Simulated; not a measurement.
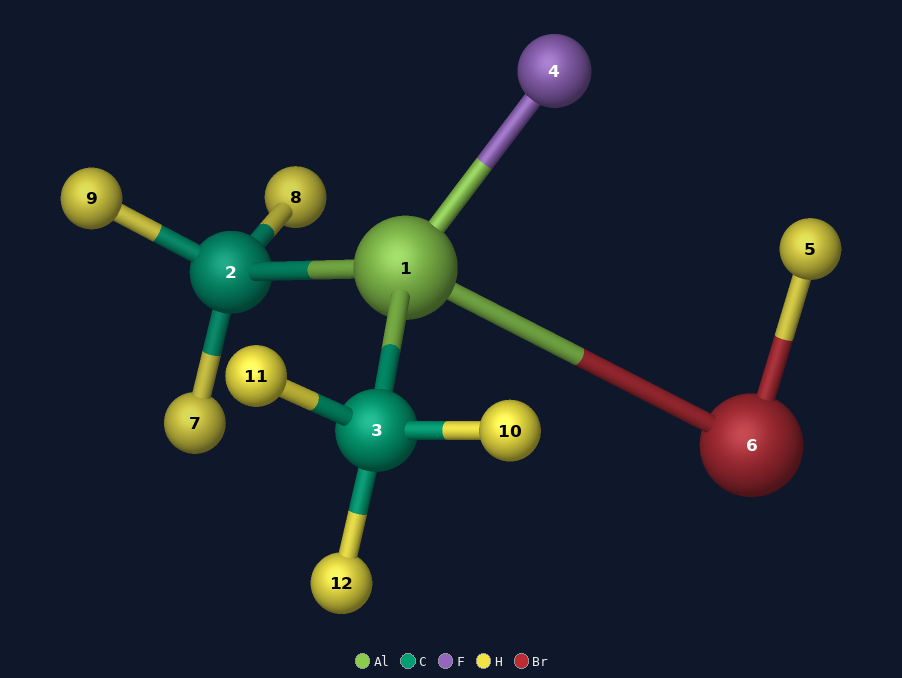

The atoms are numbered. The computed structure is the end point of a PBE0-D4/def2-TZVP optimisation.

### What is the geometry at Br6?

Br6 has 2 neighbours (Al1 at 2.88, H5 at 1.43 Å); the arrangement is bent.

### Describe the coordination of atom 2.

C2 has 4 neighbours (Al1 at 1.95, H7 at 1.09, H8 at 1.09, H9 at 1.10 Å); the arrangement is tetrahedral.

The PBE0-D4/def2-TZVP run behind this (12 atoms in its input) took 1.9 min of wall time on 8 threads of Arm Neoverse V1. The host was shared, and the program was a development build.
